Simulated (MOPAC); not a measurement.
# PM6-D3H4 run of CH3AlI2 (SMILES [CH3][Al]([I])[I])

Aim: the adiabatic ionisation energy of CH3AlI2 at PM6-D3H4, from 2 runs. 

The results are computed with MOPAC 23.2.5.

1 further run of the same task is left out (set aside as unsound or not needed).

**1. Starting point**

CH3AlI2 has 7 atoms, charge 0, and is taken as a singlet. As SMILES, `[CH3][Al]([I])[I]`. All atoms were displaced at random from a relaxed shape. The run starts from this shape.

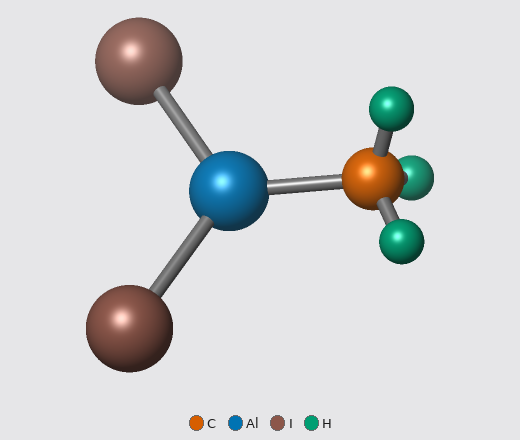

The structure, seen from a chosen angle (carbon orange, aluminium blue, iodine brown, hydrogen teal).

**2. A structure relaxation at PM6-D3H4**

Input file mol.mop:

```
PM6-D3H4 DISP CYCLES=300 EF MULLIK GNORM=0.02 PRECISE THREADS=1 AUX(PRECISION=6)
CH3AlI2 charge 0
[CH3][Al]([I])[I]
C     -0.093530     1.011721    -0.058460
Al     0.062584    -0.914999     0.043451
I      1.968365    -1.924567     1.248032
I     -1.530527    -2.438299    -1.030774
H     -0.983397     1.302616    -0.644204
H     -0.159864     1.436924     0.936479
H      0.779131     1.451326    -0.544295
```

Command:

```sh
$ mopac mol.mop
```

mol.out:

```text
MOPAC v23.2.5
PM6-D3H4 CALCULATION RESULTS
[...]
 *  GNORM      - EXIT WHEN GRADIENT NORM DROPS BELOW 0.020
[...]
           Empirical Formula: C H3 Al I2  =     7 atoms
      MOLECULAR POINT GROUP   :   Cs
[...]
 CYCLE:     1 TIME:   0.008 TIME LEFT:  2.00D  GRAD.:    42.682 HEAT: -34.57621
[...]
 CYCLE:    28 TIME:   0.000 TIME LEFT:  2.00D  GRAD.:     0.003 HEAT: -36.22215
[...]
     SCF FIELD WAS ACHIEVED
[...]
                              SUM =        -36.22215 KCAL/MOL = FINAL HEAT OF FORMATION
          TOTAL ENERGY            =       -714.85497 EV
          ELECTRONIC ENERGY       =      -1654.74200 EV
          CORE-CORE REPULSION     =        939.88703 EV
          COSMO AREA              =        156.99 SQUARE ANGSTROMS
          COSMO VOLUME            =        155.70 CUBIC ANGSTROMS
          GRADIENT NORM           =          0.00301          =       0.00114 PER ATOM
          IONIZATION POTENTIAL    =          9.743595 EV
          HOMO LUMO ENERGIES (EV) =         -9.744 -0.112
          NO. OF FILLED LEVELS    =         12
          MOLECULAR WEIGHT        =        295.8252         POINT GROUP:  Cs
[...]
                             CARTESIAN COORDINATES
   1    C       -0.109209819     1.022317033    -0.067688406
   2   Al        0.082344815    -0.900819976     0.036542515
   3    I        2.006246088    -1.926737551     1.275881514
   4    I       -1.568369214    -2.440412022    -1.052946865
   5    H       -1.023636670     1.269819081    -0.645589625
   6    H       -0.181194708     1.422955389     0.966291336
   7    H        0.792151125     1.436216976    -0.568817580
           Empirical Formula: C H3 Al I2  =     7 atoms
      MOLECULAR POINT GROUP   :   Cs
[...]
              NET ATOMIC CHARGES AND DIPOLE CONTRIBUTIONS
  ATOM NO.   TYPE          CHARGE      No. of ELECS.   s-Pop       p-Pop       d-Pop
    1          C          -0.703198        4.7032     1.11847     3.58473
    2         Al           0.667768        2.3322     0.95364     1.33042     0.04817
    3          I          -0.254786        7.2548     1.98125     5.27097     0.00256
    4          I          -0.251766        7.2518     1.98119     5.26800     0.00257
    5          H           0.180200        0.8198     0.81980
    6          H           0.180887        0.8191     0.81911
    7          H           0.180894        0.8191     0.81911
 DIPOLE           X         Y         Z       TOTAL
 POINT-CHG.    -0.281     2.550    -0.156     2.570
 HYBRID         0.068    -0.507     0.038     0.513
 SUM           -0.212     2.044    -0.117     2.058
[...]
 * JOB ENDED NORMALLY *
[...]
```

Run time: 0.12 s. Hardware: 1 thread of Intel Xeon 6975P-C (Granite Rapids), shared host.

The path in brief:

```csv
step,energy from the first frame kept (eV),largest force (eV/Å)
0,0.0000,0.8702
2,-0.0666,0.2970
4,-0.0697,0.0976
6,-0.0704,0.0412
8,-0.0707,0.0254
10,-0.0711,0.0319
12,-0.0713,0.0126
14,-0.0713,0.0075
16,-0.0713,0.0085
18,-0.0713,0.0124
20,-0.0714,0.0090
22,-0.0714,0.0022
24,-0.0714,0.0020
26,-0.0714,0.0008
27,-0.0714,0.0001
```

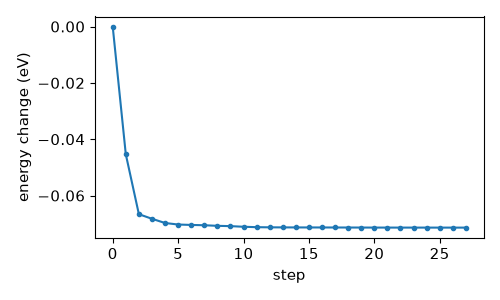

Energy along the run.

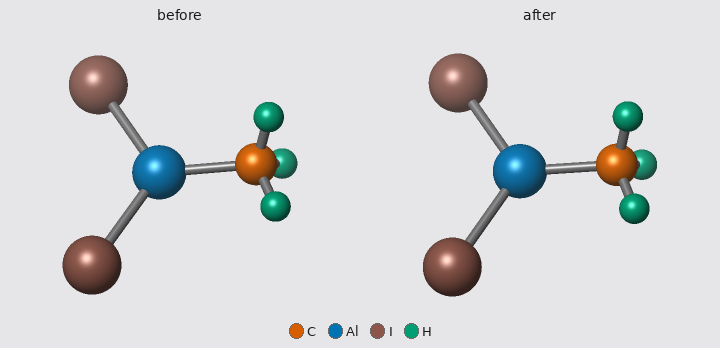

Before and after, at one scale.

After the run. Bond lengths: C1–Al2 1.935 Å, Al2–I3 2.508 Å, Al2–I4 2.506 Å, C1–H5 1.110 Å, C1–H6 1.111 Å, C1–H7 1.111 Å. Angles: C1–Al2–I3 120.6°, C1–Al2–I4 121.5°, I3–Al2–I4 118.0°, Al2–C1–H5 109.3°, Al2–C1–H6 108.3°, Al2–C1–H7 108.3°, H5–C1–H6 110.5°, H5–C1–H7 110.5°, H6–C1–H7 109.7°.

**3. The doublet cation: a structure relaxation at PM6-D3H4**

Input file calc.mop:

```
CHARGE=1 DOUBLET CYCLES=300 DISP UHF GNORM=0.05 PM6-D3H4 AUX(PRECISION=9) THREADS=1
job CH3AlI2

C     -0.109210 1     1.022317 1    -0.067688 1
Al     0.082345 1    -0.900820 1     0.036543 1
I      2.006246 1    -1.926738 1     1.275882 1
I     -1.568369 1    -2.440412 1    -1.052947 1
H     -1.023637 1     1.269819 1    -0.645590 1
H     -0.181195 1     1.422955 1     0.966291 1
H      0.792151 1     1.436217 1    -0.568818 1
```

Command:

```sh
$ mopac calc.mop
```

calc.out:

```text
MOPAC v23.2.5
PM6-D3H4 CALCULATION RESULTS
[...]
 *  GNORM      - EXIT WHEN GRADIENT NORM DROPS BELOW 0.050
[...]
           Empirical Formula: C H3 Al I2  =     7 atoms
      MOLECULAR POINT GROUP   :   Cs
[...]
 CYCLE:     1 TIME:   0.016 TIME LEFT:  2.00D  GRAD.:    86.688 HEAT:  181.8811
[...]
 CYCLE:    40 TIME:   0.000 TIME LEFT:  2.00D  GRAD.:     0.045 HEAT:  156.5557
[...]
     SCF FIELD WAS ACHIEVED
[...]
                              SUM =        156.55572 KCAL/MOL = FINAL HEAT OF FORMATION
          TOTAL ENERGY            =       -706.49750 EV
          ELECTRONIC ENERGY       =      -1670.22385 EV
          CORE-CORE REPULSION     =        963.72636 EV
          COSMO AREA              =        151.57 SQUARE ANGSTROMS
          COSMO VOLUME            =        150.64 CUBIC ANGSTROMS
          GRADIENT NORM           =          0.04468          =       0.01689 PER ATOM
          IONIZATION POTENTIAL    =         13.904254 EV
          ALPHA SOMO LUMO (EV)    =        -14.283 -4.911
          BETA  SOMO LUMO (EV)    =        -13.904 -6.680
          NO. OF ALPHA ELECTRONS  =         12
          NO. OF BETA  ELECTRONS  =         11
          MOLECULAR WEIGHT        =        295.8252         POINT GROUP:  Cs
[...]
                             CARTESIAN COORDINATES
   1    C       -0.205916687     1.523342250    -0.110261997
   2   Al        0.011393921    -0.346716030     0.001183644
   3    I        1.448809688    -2.267693475     0.933080094
   4    I       -0.919481488    -2.648482477    -0.667922016
   5    H       -1.134580365     1.765875367    -0.687252930
   6    H       -0.285032565     1.953846550     0.921830371
   7    H        0.681700821     1.973362657    -0.626560255
           Empirical Formula: C H3 Al I2  =     7 atoms
      MOLECULAR POINT GROUP   :   Cs
[...]
              NET ATOMIC CHARGES AND DIPOLE CONTRIBUTIONS
  ATOM NO.   TYPE          CHARGE      No. of ELECS.   s-Pop       p-Pop       d-Pop
    1          C          -0.682414        4.6824     1.12568     3.55673
    2         Al           0.908615        2.0914     0.92316     1.11416     0.05406
    3          I           0.062196        6.9378     1.97473     4.95797     0.00510
    4          I           0.063243        6.9368     1.97459     4.95705     0.00512
    5          H           0.215016        0.7850     0.78498
    6          H           0.216610        0.7834     0.78339
    7          H           0.216734        0.7833     0.78327
 DIPOLE           X         Y         Z       TOTAL
 POINT-CHG.    -0.924     7.814    -0.479     7.883
 HYBRID         0.145    -1.177     0.075     1.188
 SUM           -0.779     6.637    -0.405     6.695
[...]
                    (S**2)  =    0.756253
[...]
 * JOB ENDED NORMALLY *
[...]
```

Run time: 0.2 s. Hardware: 1 thread of Intel Xeon 6975P-C (Granite Rapids), shared host.

Step by step:

```
step  energy from the first frame kept (eV)  largest force (eV/Å)
   0                                 0.0000                3.0685
   2                                -0.2720                0.8705
   4                                -0.3156                0.7625
   6                                -0.3522                0.4516
   8                                -0.3969                0.5180
  10                                -0.4778                0.6858
  12                                -0.7724                1.2870
  14                                -0.8348                1.2273
  16                                -0.8660                0.8112
  18                                -0.9043                0.3867
  20                                -0.9508                0.4204
  22                                -1.0212                0.5926
  24                                -1.0567                0.3721
  26                                -1.0778                0.1910
  28                                -1.0864                0.1826
  30                                -1.0951                0.1186
  32                                -1.0978                0.0770
  34                                -1.0982                0.0192
  36                                -1.0982                0.0090
  38                                -1.0982                0.0014
  39                                -1.0982                0.0010
```

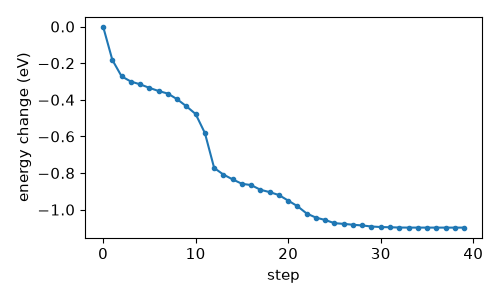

Energy along the run.

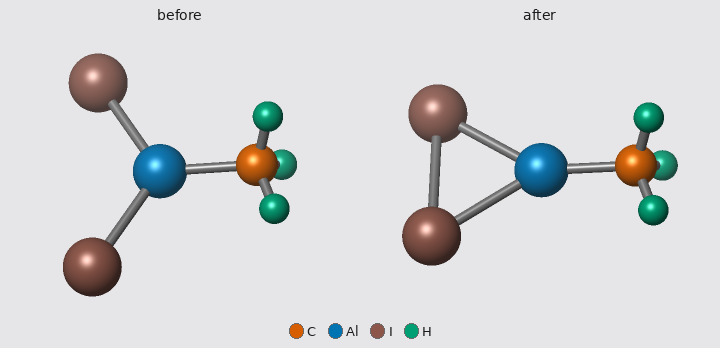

Before and after, at one scale.

After the run. Bond lengths: C1–Al2 1.886 Å, Al2–I3 2.574 Å, Al2–I4 2.571 Å, I3–I4 2.884 Å, C1–H5 1.120 Å, C1–H6 1.121 Å, C1–H7 1.121 Å. Some angles: C1–Al2–I3 145.7°, C1–Al2–I4 146.1°, I3–Al2–I4 68.2°, Al2–I3–I4 55.9°, Al2–I4–I3 55.9°, Al2–C1–H5 109.9°, Al2–C1–H6 109.5°, Al2–C1–H7 109.5°, H5–C1–H6 109.4°, H5–C1–H7 109.4°.

**4. Results**

Level: PM6-D3H4.

| quantity | value |
| --- | --- |
| run 1, PM6-D3H4: total energy at the end | -26.27044 Eh |
| run 1, PM6-D3H4: dipole moment | 2.06 D |
| run 1, PM6-D3H4: HOMO energy | -9.74 eV |
| run 1, PM6-D3H4: LUMO energy | -0.11 eV |
| run 1, PM6-D3H4: HOMO–LUMO gap | 9.63 eV |
| run 1, PM6-D3H4: dispersion energy | -2.54 kJ/mol |
| run 1, PM6-D3H4: heat of formation | -36.2 kcal/mol |
| doublet cation: total energy at the end | -25.96330 Eh |
| doublet cation: HOMO energy (over α and β) | -13.90 eV |
| doublet cation: LUMO energy (over α and β) | -6.68 eV |
| doublet cation: dispersion energy | -1.91 kJ/mol |
| doublet cation: heat of formation | 156.6 kcal/mol |
| doublet cation: ⟨S²⟩ | 0.756 |
| adiabatic ionisation energy (to the doublet cation, no zero-point term) | 8.360 eV |

**Reading.** The adiabatic ionisation energy (to the doublet cation, no zero-point term) is 8.36 eV (807 kJ/mol). The optimisation (run 1, PM6-D3H4) took 27 steps and changed the energy by -0.071 eV. The optimisation (doublet cation) took 39 steps and changed the energy by -1.098 eV. Bonds broke or formed on the way.
